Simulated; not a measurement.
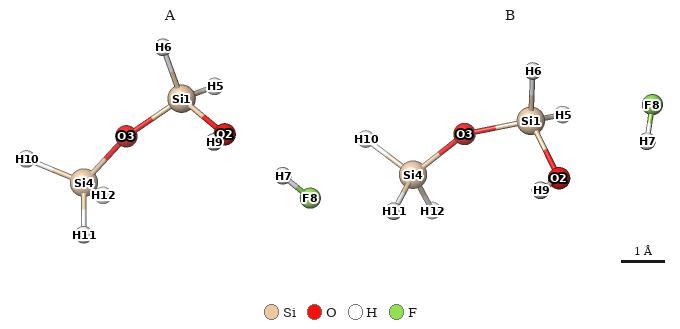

Two geometries of Si2H7O2F, drawn at one scale. One is the start of a relaxation, the other its converged end. Style: ball-and-stick. Shown from a free direction.

The calculation used an electronic-structure code, RHF/def2-SVP. (no spin polarisation; force threshold 0.03 eV/Å; at most 50 steps)

Which of the two is the end point?

Structure A is the relaxed one. The run was meant to prepare an end point of a later path (reaction) calculation, from a guessed geometry; whether the relaxed structure still is that end point isn't judged here. The atom that moves furthest after the best rigid fit is F8 (2.27 Å). By element the largest moves are F 2.27 Å, H 1.27 Å, O 1.10 Å, Si 0.59 Å. Near-neighbour distances that change, for instance: Si1–O2 1.720 → 1.663 Å, H7–F8 0.898 → 0.912 Å, Si1–O3 1.638 → 1.627 Å. Among the angles between lasting bonds that change: Si1–O3–Si4 153.0° → 162.6°, Si1–O2–H9 116.4° → 119.9°, O2–Si1–O3 108.4° → 110.4°. Among other motions, groups turn about Si1–O3 by about 35°. Over 31 accepted moves (36 points after the start) the energy falls by 0.208 eV. Largest force component: 1 eV/Å at the start, 0.03 eV/Å at the end. The line search rejected the trial steps at points 1, 11, 16, 25, 30 of the run, counted from 0. The forces were under the threshold at step 23 (counted from 0), but the run went on from there. Cost: 53 s on 2 threads of Arm Neoverse V1, with other jobs on the host, peak memory 0.23 GiB.

Limits of the set-up: the start holds two separate molecules, 2.3 Å apart at their closest, whose relative position is a soft coordinate and is computed without a dispersion correction; Hartree-Fock leaves out electron correlation.
